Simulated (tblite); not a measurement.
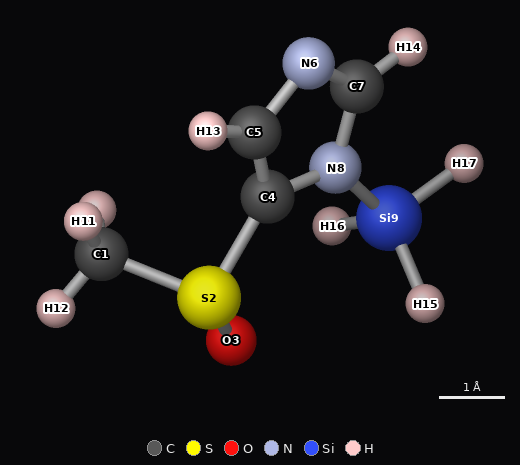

Figure 1. The structure as given in the input (ball-and-stick view, seen at a tilt; atoms are numbered from 1 in the order of the input).

# Run report: C4H8N2OSSi, geometry relaxation (part 1 of 4)

- system: C4H8N2OSSi
- method: GFN2-xTB geometry optimisation, gas phase (tblite 0.8.0)

It belongs to a series of runs on one base structure; here: H on C replaced by SOCH3.

**The program's output**
```
step      E/eV     max force
  0    -749.22650    2.564
  1    -749.37434    0.941
  2    -749.41423    0.434
  3    -749.43298    0.322
  4    -749.44176    0.271
  5    -749.45558    0.271
  6    -749.47011    0.380
  7    -749.48685    0.358
  8    -749.50314    0.327
  9    -749.51866    0.339
 10    -749.53359    0.362
 11    -749.54876    0.345
 12    -749.56368    0.393
 13    -749.57812    0.296
 14    -749.59107    0.291
 15    -749.60193    0.259
 16    -749.61112    0.289
 17    -749.61940    0.233
 18    -749.62665    0.210
 19    -749.63244    0.189
 20    -749.63676    0.172
 21    -749.64013    0.164
 22    -749.64282    0.150
 23    -749.64473    0.152
 24    -749.64611    0.122
 25    -749.64747    0.113
 26    -749.64932    0.102
 27    -749.65157    0.108
 28    -749.65319    0.094
 29    -749.65434    0.094
 30    -749.65553    0.092
 31    -749.65708    0.110
 32    -749.65894    0.137
 33    -749.66069    0.133
 34    -749.66210    0.109
 35    -749.66329    0.102
 36    -749.66447    0.119
 37    -749.66577    0.136
 38    -749.66718    0.128
 39    -749.66860    0.090
 40    -749.66988    0.111
 41    -749.67077    0.080
 42    -749.67133    0.058
 43    -749.67185    0.061
 44    -749.67256    0.091
 45    -749.67358    0.110
 46    -749.67497    0.102
 47    -749.67675    0.110
 48    -749.67891    0.125
 49    -749.68123    0.133
 50    -749.68327    0.124
 51    -749.68469    0.089
 52    -749.68577    0.107
 53    -749.68706    0.120
 54    -749.68889    0.160
 55    -749.69108    0.151
 56    -749.69313    0.112
 57    -749.69512    0.124
 58    -749.69696    0.153
 59    -749.69806    0.235
 60    -749.70053    0.131
 61    -749.70246    0.104
 62    -749.70367    0.112
 63    -749.70527    0.127
 64    -749.70712    0.117
 65    -749.70928    0.113
 66    -749.71103    0.113
 67    -749.71230    0.086
 68    -749.71297    0.126
 69    -749.71338    0.057
 70    -749.71384    0.030
 71    -749.71397    0.022
 72    -749.71408    0.029
 73    -749.71417    0.025
 74    -749.71431    0.022
 75    -749.71440    0.022
 76    -749.71447    0.020
 77    -749.71454    0.017
 78    -749.71458    0.014
 79    -749.71462    0.015
 80    -749.71466    0.018
 81    -749.71471    0.018
 82    -749.71478    0.021
 83    -749.71486    0.021
 84    -749.71495    0.021
 85    -749.71505    0.020
 86    -749.71515    0.023
 87    -749.71525    0.021
 88    -749.71533    0.018
 89    -749.71540    0.018
 90    -749.71549    0.022
 91    -749.71562    0.031
 92    -749.71575    0.033
 93    -749.71587    0.030
 94    -749.71594    0.023
 95    -749.71599    0.017
 96    -749.71605    0.017
 97    -749.71610    0.017
 98    -749.71614    0.019
 99    -749.71617    0.017
100    -749.71619    0.013
101    -749.71622    0.012
102    -749.71626    0.016
103    -749.71629    0.016
104    -749.71632    0.016
105    -749.71635    0.017
106    -749.71637    0.011
107    -749.71638    0.011
108    -749.71639    0.013
109    -749.71641    0.014
110    -749.71644    0.019
111    -749.71647    0.014
112    -749.71648    0.006
```

**Trajectory as extended XYZ (Å, eV, eV/Å), 48 of the 113 frames kept, from step=0 to step=112**
```
17
Properties=species:S:1:pos:R:3:forces:R:3 step=0 energy=-749.22650
C    -2.6633    0.1860   -0.5171   -0.9150  -0.1020  -0.7770
S    -1.5939    0.2479    0.9243    0.8440  -1.4840   1.9130
O    -1.4731   -1.1572    1.4682   -0.0030   1.6000  -0.8970
C    -0.0454    0.6049    0.0787    0.5740   0.1450  -0.4490
C     0.1665    1.6797   -0.7317    0.0930   0.7450  -0.7150
N     1.4432    1.6835   -1.2319   -0.1130  -0.4550   0.5080
C     2.0251    0.6328   -0.6965   -0.6960   0.6860  -0.1460
N     1.1688   -0.0449    0.1255    0.2770  -0.7030   0.1990
Si    1.6495   -1.4782    1.0186   -0.1130  -1.0020   0.9110
H    -2.2810   -0.5163   -1.2485    0.0180  -0.0310  -0.1000
H    -2.7610    1.1843   -0.9551    0.1560  -0.2550   0.1610
H    -3.6654   -0.1479   -0.1930    0.5190   0.1210  -0.0420
H    -0.5338    2.4653   -1.0027    0.3400  -0.3250   0.0440
H     3.0583    0.3340   -0.8679   -0.6820   0.1500   0.1410
H     1.4120   -1.2884    2.4782   -0.0270   0.1090  -0.6270
H     0.9761   -2.6921    0.4966    0.0770   0.5040   0.0280
H     3.1102   -1.6813    0.8445   -0.3480   0.2980  -0.1530
17
Properties=species:S:1:pos:R:3:forces:R:3 step=2 energy=-749.41423
C    -2.6808    0.1829   -0.5333    0.1980  -0.0130   0.0890
S    -1.5733    0.2343    0.9622    0.2740   0.3360   0.0120
O    -1.4698   -1.1392    1.4524    0.2320  -0.2730  -0.0630
C    -0.0317    0.6096    0.0668    0.0670  -0.1400   0.0360
C     0.1693    1.6900   -0.7446    0.0410  -0.0380  -0.0750
N     1.4400    1.6817   -1.2252    0.1700   0.0270   0.0100
C     2.0131    0.6404   -0.6949   -0.2810   0.0050   0.1530
N     1.1746   -0.0627    0.1299   -0.0110  -0.1370  -0.0330
Si    1.6474   -1.5041    1.0416   -0.0150  -0.2820   0.1870
H    -2.2804   -0.5177   -1.2523    0.0250  -0.0530  -0.1030
H    -2.7565    1.1788   -0.9512    0.0840   0.0110   0.0070
H    -3.6549   -0.1459   -0.1933   -0.0450  -0.0580   0.0660
H    -0.5271    2.4603   -1.0035    0.0190   0.0490  -0.0980
H     3.0362    0.3397   -0.8639   -0.3320   0.1000   0.0530
H     1.4103   -1.2848    2.4627   -0.1160   0.1290  -0.0600
H     0.9769   -2.6790    0.4968   -0.1100   0.1190  -0.0640
H     3.0997   -1.6722    0.8399   -0.2010   0.2170  -0.1160
17
Properties=species:S:1:pos:R:3:forces:R:3 step=5 energy=-749.45558
C    -2.6655    0.1806   -0.5244    0.0150  -0.0040  -0.0100
S    -1.5431    0.2425    0.9691   -0.0750  -0.1820  -0.0780
O    -1.4400   -1.1466    1.4378    0.2670   0.0140  -0.0420
C    -0.0259    0.6033    0.0639   -0.1050   0.0210  -0.0410
C     0.1718    1.6859   -0.7509   -0.0860   0.0730   0.0220
N     1.4461    1.6849   -1.2196   -0.0780  -0.1470   0.1450
C     1.9954    0.6370   -0.6806    0.0190   0.0060  -0.0200
N     1.1686   -0.0813    0.1311   -0.0960   0.0940  -0.0320
Si    1.6407   -1.5269    1.0569   -0.2040   0.1590  -0.0620
H    -2.2776   -0.5207   -1.2594    0.0170   0.0680   0.1120
H    -2.7454    1.1773   -0.9489    0.0840  -0.0730   0.0670
H    -3.6488   -0.1497   -0.1868    0.2090   0.0260   0.0410
H    -0.5220    2.4621   -1.0141    0.0520  -0.0670  -0.0280
H     3.0042    0.3481   -0.8576    0.2450  -0.1120   0.0050
H     1.3944   -1.2680    2.4618   -0.1150   0.0880   0.0900
H     0.9597   -2.6703    0.4867   -0.1660  -0.0770  -0.0820
H     3.0804   -1.6463    0.8250    0.0160   0.1130  -0.0870
17
Properties=species:S:1:pos:R:3:forces:R:3 step=7 energy=-749.48685
C    -2.6422    0.1780   -0.5102   -0.1910  -0.0380  -0.2310
S    -1.5200    0.2335    0.9627   -0.2340  -0.0770   0.2110
O    -1.3817   -1.1546    1.4197    0.2310  -0.1930   0.0280
C    -0.0327    0.5993    0.0585   -0.0870   0.0980  -0.1220
C     0.1677    1.6826   -0.7516   -0.0240   0.1430  -0.0040
N     1.4452    1.6798   -1.2039   -0.0300  -0.0440  -0.0020
C     1.9853    0.6285   -0.6664    0.1370   0.0030  -0.0950
N     1.1507   -0.0920    0.1305    0.0200   0.1510  -0.0340
Si    1.6149   -1.5317    1.0619   -0.2430   0.0770   0.0350
H    -2.2720   -0.5184   -1.2572    0.0850   0.0020   0.0950
H    -2.7260    1.1715   -0.9414    0.0830  -0.0320   0.1120
H    -3.6258   -0.1524   -0.1752    0.1620   0.0340   0.0710
H    -0.5143    2.4609   -1.0293   -0.0320  -0.0240   0.0000
H     2.9930    0.3467   -0.8503    0.3100  -0.1750   0.0380
H     1.3657   -1.2413    2.4732   -0.0440  -0.0200  -0.1510
H     0.9245   -2.6702    0.4677   -0.0250   0.0590   0.0510
H     3.0606   -1.6080    0.8012   -0.1180   0.0340  -0.0040
17
Properties=species:S:1:pos:R:3:forces:R:3 step=10 energy=-749.53359
C    -2.6215    0.1684   -0.5059    0.0520  -0.0790   0.1270
S    -1.5086    0.2028    0.9759    0.1610  -0.1340   0.0420
O    -1.2657   -1.1886    1.3950    0.0240  -0.1010  -0.0110
C    -0.0526    0.6054    0.0420    0.1100   0.1370   0.0840
C     0.1649    1.6919   -0.7540    0.1540   0.0280  -0.0840
N     1.4481    1.6731   -1.1893    0.1520   0.1420  -0.2280
C     1.9870    0.6160   -0.6570   -0.0080   0.0450  -0.0530
N     1.1263   -0.0888    0.1260    0.0520   0.0810  -0.0090
Si    1.5493   -1.5270    1.0672   -0.0230   0.0340  -0.0850
H    -2.2492   -0.5213   -1.2477    0.1060  -0.1380  -0.0740
H    -2.6869    1.1658   -0.9179    0.0260   0.0820   0.0610
H    -3.5853   -0.1561   -0.1474   -0.2790  -0.0680   0.0060
H    -0.5111    2.4620   -1.0539   -0.0680   0.1080  -0.0190
H     3.0065    0.3239   -0.8317   -0.1670  -0.0320   0.1050
H     1.3160   -1.2052    2.4723   -0.0210  -0.0830  -0.1200
H     0.8691   -2.6618    0.4481    0.0490   0.0820   0.1230
H     3.0066   -1.5487    0.7686   -0.3200  -0.1030   0.1340
17
Properties=species:S:1:pos:R:3:forces:R:3 step=12 energy=-749.56368
C    -2.6129    0.1550   -0.5001    0.1150  -0.0930   0.2440
S    -1.4948    0.1730    0.9920    0.3040  -0.0690  -0.2390
O    -1.1950   -1.2203    1.3810   -0.0340   0.0370  -0.0880
C    -0.0559    0.6232    0.0371    0.1700   0.1730   0.1100
C     0.1741    1.7064   -0.7642    0.0560   0.0080  -0.0760
N     1.4607    1.6778   -1.1991    0.0080   0.0240  -0.0990
C     1.9899    0.6151   -0.6599   -0.1080   0.1000  -0.0230
N     1.1185   -0.0754    0.1216    0.0120   0.0880  -0.0120
Si    1.5045   -1.5187    1.0641   -0.0230   0.1140  -0.1200
H    -2.2266   -0.5332   -1.2448   -0.0570   0.0070   0.0600
H    -2.6612    1.1665   -0.8958    0.0090  -0.1460   0.1150
H    -3.5804   -0.1623   -0.1313   -0.1360  -0.0420  -0.1530
H    -0.5140    2.4695   -1.0681    0.0840   0.0670  -0.0120
H     3.0091    0.3037   -0.8119   -0.2330   0.0470   0.0470
H     1.2862   -1.1934    2.4580   -0.0490  -0.0390   0.1160
H     0.8423   -2.6497    0.4490   -0.0500  -0.1040   0.0090
H     2.9486   -1.5253    0.7624   -0.0670  -0.1700   0.1200
17
Properties=species:S:1:pos:R:3:forces:R:3 step=14 energy=-749.59107
C    -2.6011    0.1373   -0.4814    0.0020  -0.0670   0.0670
S    -1.4650    0.1482    0.9926    0.0230   0.1030  -0.0740
O    -1.1414   -1.2459    1.3637    0.0550   0.0650  -0.1680
C    -0.0468    0.6495    0.0399    0.0160   0.1220  -0.0360
C     0.1846    1.7215   -0.7788   -0.0570   0.0380  -0.0040
N     1.4714    1.6851   -1.2159   -0.1300  -0.0520   0.0150
C     1.9867    0.6210   -0.6648   -0.0560   0.0990  -0.0440
N     1.1150   -0.0581    0.1176    0.0230   0.1010   0.0150
Si    1.4657   -1.5061    1.0561   -0.1480   0.0180   0.0560
H    -2.2126   -0.5430   -1.2381   -0.1370   0.0630   0.1430
H    -2.6402    1.1563   -0.8691    0.0120  -0.2370   0.1370
H    -3.5857   -0.1702   -0.1295    0.1350  -0.0200  -0.1560
H    -0.5102    2.4806   -1.0799    0.1310   0.0810  -0.0310
H     2.9955    0.2908   -0.7931    0.0410   0.0350  -0.0680
H     1.2600   -1.1882    2.4520   -0.0460  -0.0110   0.1510
H     0.8192   -2.6461    0.4517   -0.0810  -0.1530  -0.0670
H     2.8980   -1.5206    0.7670    0.2160  -0.1850   0.0630
17
Properties=species:S:1:pos:R:3:forces:R:3 step=17 energy=-749.61940
C    -2.5878    0.1138   -0.4550   -0.0210   0.0130  -0.0590
S    -1.4390    0.1381    0.9895   -0.1430   0.0750   0.1680
O    -1.0844   -1.2600    1.3260    0.1260   0.0800  -0.1200
C    -0.0404    0.6838    0.0411   -0.1020  -0.0630  -0.0090
C     0.1878    1.7412   -0.7929   -0.0420   0.0710   0.0030
N     1.4695    1.6917   -1.2357    0.0080   0.0280  -0.0360
C     1.9830    0.6335   -0.6737    0.0650  -0.0560   0.0120
N     1.1142   -0.0312    0.1185   -0.0040  -0.0140   0.0820
Si    1.4181   -1.4967    1.0550    0.0500  -0.1330   0.0790
H    -2.2128   -0.5511   -1.2199    0.0430  -0.1400  -0.0480
H    -2.6204    1.1268   -0.8310   -0.0090   0.1210  -0.0320
H    -3.5810   -0.1838   -0.1420   -0.0110  -0.1110   0.1040
H    -0.4939    2.5060   -1.0961    0.0100   0.1520  -0.0640
H     2.9872    0.2854   -0.7862    0.0780   0.0870  -0.1370
H     1.2310   -1.1861    2.4629   -0.0130  -0.0160  -0.0080
H     0.7909   -2.6579    0.4475    0.0240   0.0400  -0.0250
H     2.8708   -1.5416    0.7823   -0.0590  -0.1330   0.0890
17
Properties=species:S:1:pos:R:3:forces:R:3 step=19 energy=-749.63244
C    -2.5856    0.1043   -0.4484   -0.0010   0.0370  -0.0330
S    -1.4396    0.1420    0.9981    0.0360  -0.0440  -0.0720
O    -1.0544   -1.2574    1.2999    0.0640   0.0540   0.0250
C    -0.0439    0.6970    0.0400    0.0060  -0.0090   0.0710
C     0.1860    1.7536   -0.7974    0.0090   0.0200  -0.0110
N     1.4662    1.6942   -1.2455    0.0520  -0.0200   0.0210
C     1.9835    0.6379   -0.6780   -0.0190  -0.0630   0.0580
N     1.1149   -0.0186    0.1250   -0.0440  -0.0440   0.0310
Si    1.4016   -1.5015    1.0608    0.0740   0.0110  -0.0390
H    -2.2129   -0.5634   -1.2127    0.0910  -0.0930  -0.0270
H    -2.6144    1.1194   -0.8162   -0.0470   0.1380  -0.1030
H    -3.5781   -0.1981   -0.1429   -0.0660  -0.0950   0.1490
H    -0.4842    2.5295   -1.1073    0.0280   0.0420  -0.0170
H     2.9918    0.2909   -0.7962   -0.0730   0.1100  -0.0990
H     1.2192   -1.1883    2.4696   -0.0030  -0.0200  -0.0230
H     0.7818   -2.6630    0.4433    0.0390   0.0640  -0.0180
H     2.8612   -1.5666    0.7981   -0.1450  -0.0860   0.0850
17
Properties=species:S:1:pos:R:3:forces:R:3 step=21 energy=-749.64013
C    -2.5868    0.1015   -0.4490   -0.0300   0.0070  -0.0370
S    -1.4390    0.1440    0.9992    0.0690  -0.0290  -0.1460
O    -1.0354   -1.2530    1.2876    0.0140  -0.0030   0.0790
C    -0.0449    0.7051    0.0421    0.0430   0.0490   0.0500
C     0.1861    1.7603   -0.7996    0.0150   0.0120   0.0000
N     1.4664    1.6936   -1.2485    0.0020  -0.0210   0.0520
C     1.9813    0.6376   -0.6771   -0.0370  -0.0120   0.0230
N     1.1133   -0.0144    0.1305   -0.0290  -0.0060  -0.0280
Si    1.3968   -1.5044    1.0632   -0.0660   0.0880  -0.0330
H    -2.2081   -0.5750   -1.2095    0.0250   0.0470   0.0610
H    -2.6152    1.1224   -0.8148   -0.0760  -0.0510  -0.0780
H    -3.5786   -0.2113   -0.1345    0.0710  -0.0080   0.0680
H    -0.4767    2.5451   -1.1141    0.0670  -0.0650   0.0330
H     2.9908    0.3010   -0.8090   -0.0680   0.0380  -0.0430
H     1.2135   -1.1915    2.4713   -0.0010  -0.0170  -0.0040
H     0.7802   -2.6617    0.4397    0.0140   0.0230  -0.0400
H     2.8493   -1.5872    0.8127   -0.0140  -0.0510   0.0420
17
Properties=species:S:1:pos:R:3:forces:R:3 step=24 energy=-749.64611
C    -2.5895    0.0999   -0.4525    0.0360  -0.0220   0.0230
S    -1.4347    0.1450    0.9889   -0.0250   0.0650   0.0800
O    -1.0224   -1.2484    1.2864   -0.0030  -0.0090   0.0140
C    -0.0420    0.7154    0.0478   -0.0020  -0.0110  -0.0210
C     0.1888    1.7652   -0.7992    0.0150   0.0250   0.0280
N     1.4669    1.6933   -1.2472    0.0130   0.0500  -0.0150
C     1.9773    0.6369   -0.6757    0.0380   0.0280  -0.0460
N     1.1105   -0.0115    0.1318    0.0250   0.0060  -0.0190
Si    1.3874   -1.4996    1.0626   -0.0450  -0.0280   0.0270
H    -2.2026   -0.5796   -1.2029   -0.0030   0.0120  -0.0300
H    -2.6264    1.1188   -0.8239   -0.0770  -0.0760  -0.0570
H    -3.5723   -0.2224   -0.1212    0.0500   0.0040   0.0220
H    -0.4659    2.5521   -1.1155   -0.0170  -0.0020   0.0210
H     2.9851    0.3115   -0.8238    0.0270  -0.0670   0.0090
H     1.2102   -1.1964    2.4728   -0.0130   0.0050   0.0110
H     0.7818   -2.6583    0.4322   -0.0160   0.0140  -0.0550
H     2.8408   -1.6098    0.8293   -0.0030   0.0080   0.0100
```

Time and hardware: the GFN2-xTB geometry optimisation behind this (17 atoms in its input) took 1.6 s of wall time on one thread of Intel Xeon Platinum 8259CL, with a peak memory of 0.18 GiB. The host was shared with other jobs, which can slow a run.
